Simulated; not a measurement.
# Ba on Al(111): change of the work function, part 3 of 6

How does Ba on the bridge site change the work function of Al(111) as the layer fills?

Plane-wave DFT, RPBE, built-in PAW (the session's first sound run).

So far, work function, upper face (eV): step 2 (the clean slab) 3.97.

### Step 3. The covered slab, k-mesh 3×3×1, coverage 0.0625 ML (continued)

Relaxation path:

| step | energy less that of the first step (eV) | largest force component (eV/Å) |
| --- | --- | --- |
| 1 | 0.0000 | 1.1111 |
| 2 | -0.1982 | 0.8494 |
| 3 | -0.3219 | 0.1676 |
| 4 | -0.3522 | 0.1659 |
| 5 | -0.3600 | 0.0484 |
| 6 | -0.3618 | 0.0169 |

The run keeps the 2 symmetry operations that it works with, so distortions that break them were not tested.

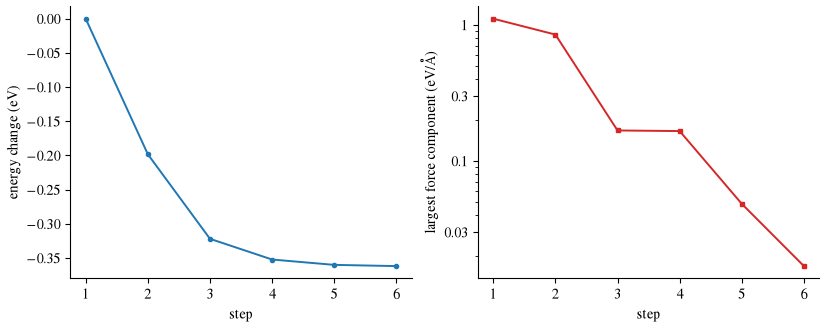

Energy and largest force along the relaxation.

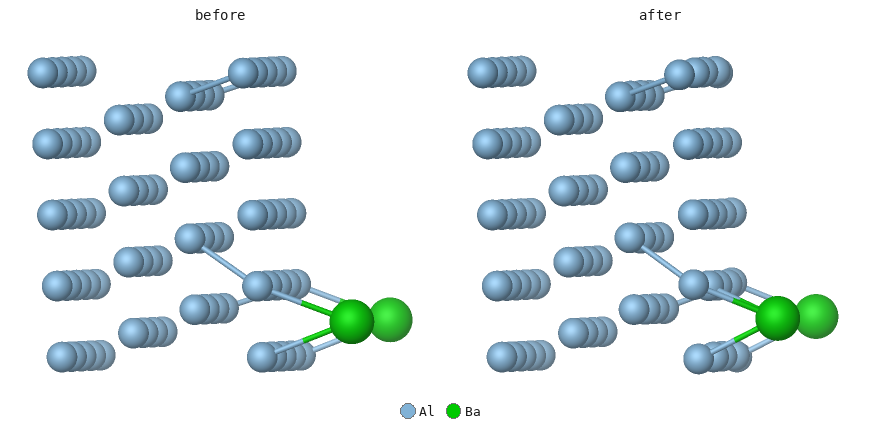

The structure before and after the relaxation, drawn at the same scale.

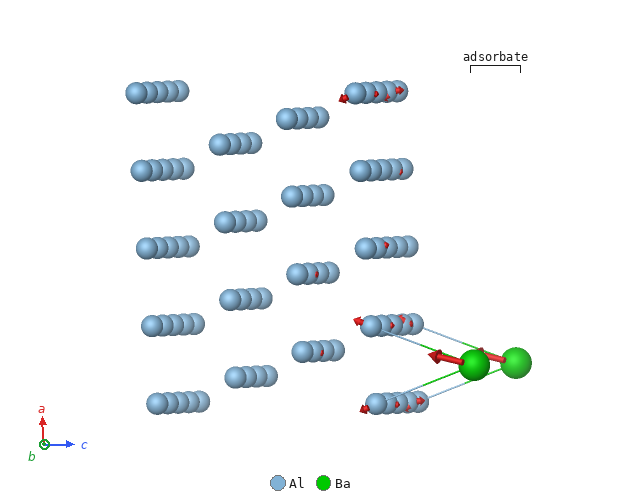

Displacements in the relaxation, exaggerated; the longest in the cell stands for 0.57 Å. Bonds to atoms that aren't drawn are left out. Some periodic images of atoms are drawn too.

The atoms that moved most (Å):

| atom | dx | dy | dz | length |
| --- | --- | --- | --- | --- |
| Ba65 | 0.000 | -0.231 | -0.519 | 0.568 |
| Al20 | 0.065 | 0.007 | -0.130 | 0.145 |
| Al4 | -0.065 | 0.007 | -0.130 | 0.145 |
| Al8 | 0.000 | -0.026 | 0.120 | 0.123 |
| Al48 | 0.015 | -0.011 | 0.061 | 0.064 |
| Al16 | -0.015 | -0.011 | 0.061 | 0.064 |
| Al32 | 0.000 | -0.003 | 0.061 | 0.061 |
| Al27 | 0.002 | 0.008 | 0.034 | 0.035 |

This step gave:

- energy at zero smearing: -40537.2817 eV
- work function, upper face: 2.397 eV
- work function, lower face: 4.001 eV
- dipole along the normal: 1.007 e·Å
- step between the vacuum levels: -1.604 eV

Running mean over 2.338 Å of the planar mean; the ramp of the sawtooth is left out. Table of electron's electrostatic potential energy less the Fermi level by z:

| z (Å) | electron's electrostatic potential energy less the Fermi level (eV) |
| --- | --- |
| 4 | 4.00 |
| 6 | 3.90 |
| 8 | -1.39 |
| 10 | -4.61 |
| 12 | -4.67 |
| 14 | -4.58 |
| 16 | -4.43 |
| 18 | 1.38 |
| 20 | 1.98 |
| 22 | 2.38 |
| 24 | 2.40 |

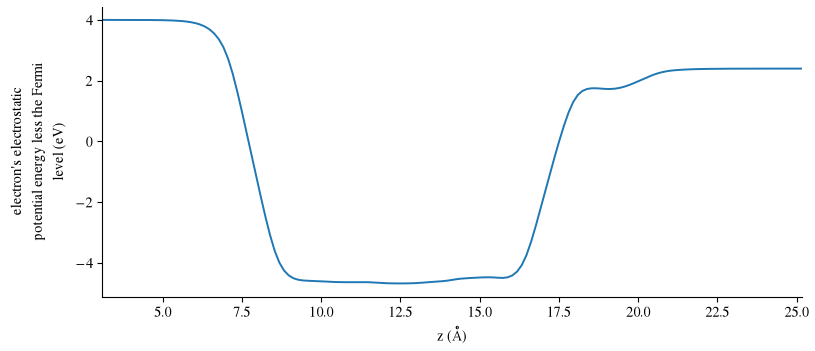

Electron's electrostatic potential energy less the Fermi level against z.

The relaxation took 6 steps and lowered the energy by 0.36 eV; the largest force on the free atoms ends at 0.017 eV/Å.

The covered face has 2.40 eV, -1.57 eV against the clean one; the bare back face has moved by +0.03 eV, a measure of how thin the slab is.

### Step 4. The covered slab, k-mesh 4×4×1, coverage 0.111 ML

System of this step: Ba/Al(111). The cell holds 37 atoms: 36 Al and 1 Ba. Cell: a = 8.591 Å, b = 8.591 Å, c = 28.242 Å, α = 90.0°, β = 90.0°, γ = 60.0°. Vacuum lies along c.

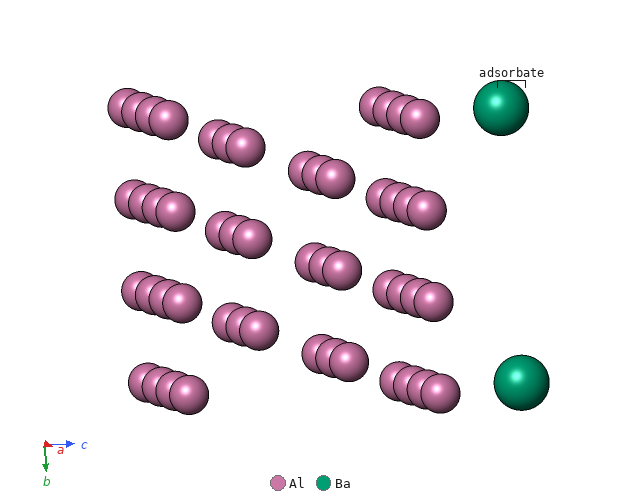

The cell of this step (aluminium pink, barium teal). Some periodic images of atoms are drawn too.

Another coverage, to see how the dipoles act on each other as their distance changes.

The input, input.yaml:

```yaml
crystal:
  lattice:
    - [8.5913473915, 0.0, 0.0]
    - [4.2956736957, 7.4403250937, 0.0]
    - [0.0, 0.0, 28.2418316933]
  atoms:
    - { symbol: Al, position: [0.0, 0.0, 0.318676214] }
    - { symbol: Al, position: [0.1111111111, 0.1111111111, 0.401470723] }
    - { symbol: Al, position: [0.2222222222, 0.2222222222, 0.4834944578] }
    - { symbol: Al, position: [0.0, 0.0, 0.5671542797] }
    - { symbol: Al, position: [0.0, 0.3333333333, 0.318676214] }
    - { symbol: Al, position: [0.1111111111, 0.4444444444, 0.401470723] }
    - { symbol: Al, position: [0.2222222222, 0.5555555556, 0.4834944578] }
    - { symbol: Al, position: [0.0, 0.3333333333, 0.5671542797] }
    - { symbol: Al, position: [0.0, 0.6666666667, 0.318676214] }
    - { symbol: Al, position: [0.1111111111, 0.7777777778, 0.401470723] }
    - { symbol: Al, position: [0.2222222222, 0.8888888889, 0.4834944578] }
    - { symbol: Al, position: [0.0, 0.6666666667, 0.5671542797] }
    - { symbol: Al, position: [0.3333333333, 0.0, 0.318676214] }
    - { symbol: Al, position: [0.4444444444, 0.1111111111, 0.401470723] }
    - { symbol: Al, position: [0.5555555556, 0.2222222222, 0.4834944578] }
    - { symbol: Al, position: [0.3333333333, 0.0, 0.5671542797] }
    - { symbol: Al, position: [0.3333333333, 0.3333333333, 0.318676214] }
    - { symbol: Al, position: [0.4444444444, 0.4444444444, 0.401470723] }
    - { symbol: Al, position: [0.5555555556, 0.5555555556, 0.4834944578] }
    - { symbol: Al, position: [0.3333333333, 0.3333333333, 0.5671542797] }
    - { symbol: Al, position: [0.3333333333, 0.6666666667, 0.318676214] }
    - { symbol: Al, position: [0.4444444444, 0.7777777778, 0.401470723] }
    - { symbol: Al, position: [0.5555555556, 0.8888888889, 0.4834944578] }
    - { symbol: Al, position: [0.3333333333, 0.6666666667, 0.5671542797] }
    - { symbol: Al, position: [0.6666666667, 0.0, 0.318676214] }
    - { symbol: Al, position: [0.7777777778, 0.1111111111, 0.401470723] }
    - { symbol: Al, position: [0.8888888889, 0.2222222222, 0.4834944578] }
    - { symbol: Al, position: [0.6666666667, 0.0, 0.5671542797] }
    - { symbol: Al, position: [0.6666666667, 0.3333333333, 0.318676214] }
    - { symbol: Al, position: [0.7777777778, 0.4444444444, 0.401470723] }
    - { symbol: Al, position: [0.8888888889, 0.5555555556, 0.4834944578] }
    - { symbol: Al, position: [0.6666666667, 0.3333333333, 0.5671542797] }
    - { symbol: Al, position: [0.6666666667, 0.6666666667, 0.318676214] }
    - { symbol: Al, position: [0.7777777778, 0.7777777778, 0.401470723] }
    - { symbol: Al, position: [0.8888888889, 0.8888888889, 0.4834944578] }
    - { symbol: Al, position: [0.6666666667, 0.6666666667, 0.5671542797] }
    - { symbol: Ba, position: [0.1666666667, 0.0, 0.681323786] }
kpoints:
  mp_grid: { grid: [4, 4, 1] }
hamiltonian:
  xc: rpbe
scf:
  occupations: { method: fermi_dirac, width: 0.1 }
  convergence: { dr2_threshold: 1.0e-08 }
efield:
  axis: 3
  dipole_correction: true
  ramp_position: 0.97
  ramp_width: 0.06
relax:
  f_tol: 0.02
  max_steps: 60
  constraints:
    - { sites: [0, 1, 4, 5, 8, 9, 12, 13, 16, 17, 20, 21, 24, 25, 28, 29, 32, 33] }
output:
  bader: true
  write_potential: true
  write_density: true
  volumetric_format: npy
```

Command:

```sh
$ dft run input.yaml --threads 4 --pin off --max-ram 6144MiB --backend cpu --events-out ev --progress --plain --runs-dir out
```

Numbers of over 12 decimals in the logs are rounded to 6 here.

Log:

```text
[...]
Crystal: 37 atoms, lattice volume = 1805.286 Å³
Basis set: ecut = 420 eV, 35309 PW (Γ), exchange–correlation on 120×120×384 points (8 copies of the dense FFT grid, shifted against one another)
Bands: 96, of which v1, the nominal top of the filled ones, is band 59 counted from 1 (58 counted from 0)
Symmetry: 2 space group operations
[...]
k-points: 7 of 16 (time reversal used)
[...]
SCF iter   1: F=—  HF=-25409.798317 eV  |F-HF|=—  |Δ(HF+E_count)|=         —  Δρ=3.12e-3  dr2=7.37e0  ethr=1.77e-3  p=0.917 e·Å  D=9.19e-2 V/Å  ΔV_dip=-2.60 eV  dr2_dipole=4.91e0  V_vac-E_F(+/−)=1.32/3.92 eV  ⟨swp⟩=19.7  Hψ=7170  notcnv=0  defer=3
[...]
SCF iter  11: F=-25409.487484 eV  HF=-25409.487484 eV  |F-HF|=1.02e-9  |Δ(HF+E_count)|=   6.62e-9  Δρ=1.95e-7  dr2=2.03e-9  ethr=8.47e-12  p=0.688 e·Å  D=6.90e-2 V/Å  ΔV_dip=-1.95 eV  dr2_dipole=5.41e-14  V_vac-E_F(+/−)=2.02/3.97 eV  ⟨swp⟩=10.3  Hψ=4513  notcnv=0
SCF 1 converged in 11 iterations: F = -25409.487484 eV  dr2 = 2.03e-9
[...]
relax step   1: F+E_penalty+E_count = -25409.48748410 eV  Δ(F+E_penalty+E_count) = +0.000e0 eV  max|allowed force component| = 1.065e0 eV/Å  Δτ_max = 0.0000 Å  (11 SCF iters, accepted)
[...]
SCF iter   9: F=-25409.675175 eV  HF=-25409.675175 eV  |F-HF|=7.39e-10  |Δ(HF+E_count)|=   1.51e-8  Δρ=1.36e-7  dr2=1.31e-9  ethr=1.49e-12  p=0.735 e·Å  D=7.37e-2 V/Å  ΔV_dip=-2.08 eV  dr2_dipole=8.15e-12  V_vac-E_F(+/−)=1.89/3.98 eV  ⟨swp⟩=10.6  Hψ=4371  notcnv=0
SCF 2 converged in 9 iterations: F = -25409.675175 eV  dr2 = 1.31e-9
[...]
relax step   2: F+E_penalty+E_count = -25409.67517515 eV  Δ(F+E_penalty+E_count) = -1.877e-1 eV  max|allowed force component| = 8.423e-1 eV/Å  Δτ_max = 0.1949 Å  (9 SCF iters, accepted)
SCF iter   1: F=—  HF=-25409.829462 eV  |F-HF|=—  |Δ(HF+E_count)|=         —  Δρ=1.44e-3  dr2=2.57e-1  ethr=9.00e-4  p=0.735 e·Å  D=7.37e-2 V/Å  ΔV_dip=-2.08 eV  dr2_dipole=4.70e-2  V_vac-E_F(+/−)=1.91/3.99 eV  ⟨swp⟩=7.4  Hψ=2427  notcnv=0
[...]
SCF iter   9: F=-25409.802029 eV  HF=-25409.802029 eV  |F-HF|=6.08e-10  |Δ(HF+E_count)|=   6.97e-9  Δρ=1.23e-7  dr2=4.90e-10  ethr=8.47e-12  p=0.771 e·Å  D=7.73e-2 V/Å  ΔV_dip=-2.18 eV  dr2_dipole=2.70e-11  V_vac-E_F(+/−)=1.80/3.99 eV  ⟨swp⟩=10.3  Hψ=4058  notcnv=0
SCF 3 converged in 9 iterations: F = -25409.802029 eV  dr2 = 4.90e-10
relax step   3: F+E_penalty+E_count = -25409.80202918 eV  Δ(F+E_penalty+E_count) = -1.269e-1 eV  max|allowed force component| = 2.076e-1 eV/Å  Δτ_max = 0.1949 Å  (9 SCF iters, accepted)
[...]
relax step   4: F+E_penalty+E_count = -25409.83872157 eV  Δ(F+E_penalty+E_count) = -3.669e-2 eV  max|allowed force component| = 1.979e-1 eV/Å  Δτ_max = 0.1945 Å  (8 SCF iters, accepted)
[...]
relax step   5: F+E_penalty+E_count = -25409.84685385 eV  Δ(F+E_penalty+E_count) = -8.132e-3 eV  max|allowed force component| = 1.068e-1 eV/Å  Δτ_max = 0.2000 Å  (8 SCF iters, accepted)
[...]
relax step   6: F+E_penalty+E_count = -25409.84944635 eV  Δ(F+E_penalty+E_count) = -2.593e-3 eV  max|allowed force component| = 7.432e-3 eV/Å  Δτ_max = 0.0425 Å  (7 SCF iters, accepted)
[...]
relax step   7: F+E_penalty+E_count = -25409.84959141 eV  Δ(F+E_penalty+E_count) = -1.451e-4 eV  max|allowed force component| = 3.279e-3 eV/Å  Δτ_max = 0.0246 Å  (7 SCF iters, accepted)
SCF iter   1: F=—  HF=-25409.849561 eV  |F-HF|=—  |Δ(HF+E_count)|=         —  Δρ=1.57e-4  dr2=8.95e-4  ethr=6.69e-6  p=0.774 e·Å  D=7.76e-2 V/Å  ΔV_dip=-2.19 eV  dr2_dipole=7.01e-5  V_vac-E_F(+/−)=1.80/3.99 eV  ⟨swp⟩=4.0  Hψ=1884  notcnv=0  defer=3
[...]
SCF iter   7: F=-25409.849654 eV  HF=-25409.849654 eV  |F-HF|=2.77e-9  |Δ(HF+E_count)|=   5.31e-8  Δρ=2.25e-7  dr2=3.28e-9  ethr=8.47e-12  p=0.774 e·Å  D=7.76e-2 V/Å  ΔV_dip=-2.19 eV  dr2_dipole=1.36e-11  V_vac-E_F(+/−)=1.80/3.99 eV  ⟨swp⟩=11.4  Hψ=4489  notcnv=0
SCF 8 converged in 7 iterations: F = -25409.849654 eV  dr2 = 3.28e-9
relax step   8: F+E_penalty+E_count = -25409.84965382 eV  Δ(F+E_penalty+E_count) = -6.241e-5 eV  max|allowed force component| = 1.680e-3 eV/Å  Δτ_max = 0.0290 Å  (7 SCF iters, accepted)
[...]
WARN: The output density's exchange-correlation potential varies sharply where the density is thin. Do not read a vacuum level from v_tot or v_xc, or from such a field of the output density. On a cell that repeats whose density bears no net charge and no dipole along the vacuum's axis use v_es (v_loc + v_h of the components); under efield.dipole_correction with no amplitude use v_es + v_field, which holds any externa [...]
SCF converged after 7 iterations
Free energy (F): -25409.849654 eV
[...]
Internal energy: -25409.300374 eV  (E = F + TS)
E sigma→0 (E₀):  -25409.575014 eV
Entropy (-TS):   -0.549279 eV (-14.845 meV/atom)
Fermi energy:    1.064849 eV
Dipole field:    D = 0.077616 V/Å  (p = 0.774346 e·Å, saw-weighted, corrected)
Work function:   Φ+ = 1.7994 eV   Φ− = 3.9914 eV
[...]
--- Forces (eV/Å), atoms counted from 1 ---
  atom   1  Al     0.01787402    -0.00427584    -0.08100085
  atom   2  Al    -0.00000000     0.00234357     0.04201780
  atom   3  Al    -0.00083925     0.00007940    -0.00026523
  atom   4  Al    -0.00029701     0.00000559     0.00041382
  atom   5  Al     0.00000000    -0.00768227    -0.06616119
  atom   6  Al    -0.01878915     0.03569527     0.09437174
  atom   7  Al    -0.00048796     0.00018528    -0.00051842
  atom   8  Al    -0.00000000     0.00163761    -0.00118161
  atom   9  Al     0.00200629     0.00861992    -0.08391901
  atom  10  Al    -0.01125898    -0.02422566     0.05292496
  atom  11  Al     0.00000000    -0.00031135    -0.00029702
  atom  12  Al    -0.00018712     0.00017098     0.00086667
  atom  13  Al    -0.01787402    -0.00427584    -0.08100085
  atom  14  Al    -0.02854325     0.00794747     0.10611176
  atom  15  Al     0.00000000    -0.00026370    -0.00065889
  atom  16  Al     0.00029701     0.00000559     0.00041382
  atom  17  Al    -0.00303312    -0.00771561    -0.08229446
  atom  18  Al    -0.00000000     0.02930242     0.12106092
  atom  19  Al     0.00048796     0.00018528    -0.00051842
  atom  20  Al     0.00054272     0.00040922    -0.00097237
  atom  21  Al    -0.00000000     0.01585283    -0.07536467
  atom  22  Al     0.01125898    -0.02422566     0.05292496
  atom  23  Al    -0.00018398    -0.00036500    -0.00045345
  atom  24  Al    -0.00000000     0.00000880    -0.00075993
  atom  25  Al    -0.00000000     0.00110756    -0.07326511
  atom  26  Al     0.02854325     0.00794747     0.10611176
  atom  27  Al     0.00083925     0.00007940    -0.00026523
  atom  28  Al    -0.00000000     0.00032005    -0.00077597
  atom  29  Al     0.00303312    -0.00771561    -0.08229446
  atom  30  Al     0.01878915     0.03569527     0.09437174
  atom  31  Al    -0.00000000     0.00001168     0.00086301
  atom  32  Al    -0.00054272     0.00040922    -0.00097237
  atom  33  Al    -0.00200629     0.00861992    -0.08391901
  atom  34  Al     0.00000000    -0.07471773     0.04233267
  atom  35  Al     0.00018398    -0.00036500    -0.00045345
  atom  36  Al     0.00018712     0.00017098     0.00086667
  atom  37  Ba     0.00000000    -0.00064660     0.00167992
  max |Σ_I F_I| component: 2.49e-5 eV/Å
--- Band table (eV; the first three rows and the last of 7) ---
  k-point 0: bands = [... 55 lower, 0.4415, 0.6639, 0.6865, 0.7011, 0.7316, 0.7341, 0.7590, 1.3024, ... 33 higher]
  k-point 1: bands = [... 55 lower, 0.7134, 0.7143, 0.8373, 0.8399, 0.8691, 0.9178, 0.9389, 1.3944, ... 33 higher]
  k-point 2: bands = [... 55 lower, 0.8916, 0.9307, 1.0611, 1.1612, 1.2801, 1.3173, 1.3513, 1.7679, ... 33 higher]
  k-point 6: bands = [... 55 lower, 0.7385, 1.1308, 1.1642, 1.2359, 1.2930, 1.3306, 1.3846, 1.4095, ... 33 higher]
--- Relaxed structure (8 steps of the walk, 8 accepted, 0 SCFs on fresh bases) ---
  F+E_penalty+E_count = -25409.84965382 eV   max|allowed force component| = 1.680e-3 eV/Å
  atoms:
    - { symbol: Al, position: [1.6666657356025487e-11, 0.0, 0.318676] }
    - { symbol: Al, position: [0.111111, 0.111111, 0.401471] }
    - { symbol: Al, position: [0.220035, 0.225592, 0.483740] }
    - { symbol: Al, position: [-0.00707442, 0.000467831, 0.562428] }
    - { symbol: Al, position: [1.666666804567285e-11, 0.3333333333, 0.318676] }
    - { symbol: Al, position: [0.111111, 0.444444, 0.401471] }
    - { symbol: Al, position: [0.221465, 0.556186, 0.484712] }
    - { symbol: Al, position: [0.00286276, 0.327608, 0.572281] }
    - { symbol: Al, position: [-3.333328058019447e-11, 0.6666666667, 0.318676] }
    - { symbol: Al, position: [0.111111, 0.7777777778, 0.401471] }
    - { symbol: Al, position: [0.222851, 0.887631, 0.482249] }
    - { symbol: Al, position: [0.000482353, 0.664398, 0.569861] }
    - { symbol: Al, position: [0.333333, 0, 0.318676] }
    - { symbol: Al, position: [0.444444, 0.111111, 0.401471] }
    - { symbol: Al, position: [0.555323, 0.222688, 0.483649] }
    - { symbol: Al, position: [0.339940, 0.000467831, 0.562428] }
    - { symbol: Al, position: [0.333333, 0.3333333333, 0.318676] }
    - { symbol: Al, position: [0.444444, 0.444444, 0.401471] }
    - { symbol: Al, position: [0.555682, 0.556186, 0.484712] }
    - { symbol: Al, position: [0.334116, 0.332862, 0.568342] }
    - { symbol: Al, position: [0.333333, 0.6666666667, 0.318676] }
    - { symbol: Al, position: [0.444444, 0.7777777778, 0.401471] }
    - { symbol: Al, position: [0.559087, 0.886358, 0.483320] }
    - { symbol: Al, position: [0.334147, 0.665039, 0.568897] }
    - { symbol: Al, position: [0.666667, 0, 0.318676] }
    - { symbol: Al, position: [0.777778, 0.111111, 0.401471] }
    - { symbol: Al, position: [0.887706, 0.225592, 0.483740] }
    - { symbol: Al, position: [0.667236, -0.00113845, 0.567908] }
    - { symbol: Al, position: [0.666667, 0.3333333333, 0.318676] }
    - { symbol: Al, position: [0.777778, 0.444444, 0.401471] }
    - { symbol: Al, position: [0.889672, 0.553989, 0.485126] }
    - { symbol: Al, position: [0.666356, 0.332862, 0.568342] }
    - { symbol: Al, position: [0.666667, 0.6666666667, 0.318676] }
    - { symbol: Al, position: [0.777778, 0.777778, 0.401471] }
    - { symbol: Al, position: [0.887889, 0.886358, 0.483320] }
    - { symbol: Al, position: [0.668453, 0.664398, 0.569861] }
    - { symbol: Ba, position: [0.187479, -0.041625, 0.662487] }
--- Bader charges: 37 sites ---
  site symbol  charge [e]  shift [e]
     0     Al      0.0198     0.0000
     1     Al     -0.0240     0.0000
     2     Al     -0.0188     0.0000
     3     Al     -0.2046     0.0001
     4     Al      0.0224     0.0000
     5     Al     -0.0204     0.0000
     6     Al     -0.0200     0.0000
     7     Al     -0.0789     0.0000
     8     Al      0.0209     0.0000
     9     Al     -0.0204     0.0000
    10     Al     -0.0100     0.0000
    11     Al     -0.0355     0.0000
    12     Al      0.0198     0.0000
    13     Al     -0.0272     0.0000
    14     Al     -0.0247     0.0000
    15     Al     -0.2046     0.0001
    16     Al      0.0238     0.0000
    17     Al     -0.0267     0.0000
    18     Al     -0.0200     0.0000
    19     Al     -0.0318     0.0000
    20     Al      0.0241     0.0000
    21     Al     -0.0205     0.0000
    22     Al     -0.0103     0.0000
    23     Al     -0.1305     0.0000
    24     Al      0.0315     0.0000
    25     Al     -0.0272     0.0000
    26     Al     -0.0188     0.0000
    27     Al     -0.0451     0.0001
    28     Al      0.0238     0.0000
    29     Al     -0.0204     0.0000
    30     Al     -0.0406     0.0000
    31     Al     -0.0319     0.0000
    32     Al      0.0210     0.0000
    33     Al     -0.0224     0.0000
    34     Al     -0.0103     0.0000
    35     Al     -0.0355     0.0000
    36     Ba      0.9741     0.0000
  estimated error of the sums over rays = 3.4e-4 e
```

The job ended after 6.1 min (4 threads of Arm Neoverse V1, shared host; peak memory 3.6 GiB; 24 min of CPU time).

(Continued in part 4 of 6.)

[Logs are printed without paths, hosts, clocks, repeated set-up lines and the standing remarks that a program may print on its own settings, such as how far it seeks lower states.]

[Hosts, paths, dates, database ids (printed as entryN), source tags and the programs' standing remarks are cut or masked in the printed files.]

[Maps of the electrostatic potential energy from the program leave out the sawtooth potential of an applied field or a dipole correction, so their vacuum need not be flat; planar profiles and work functions include it.]
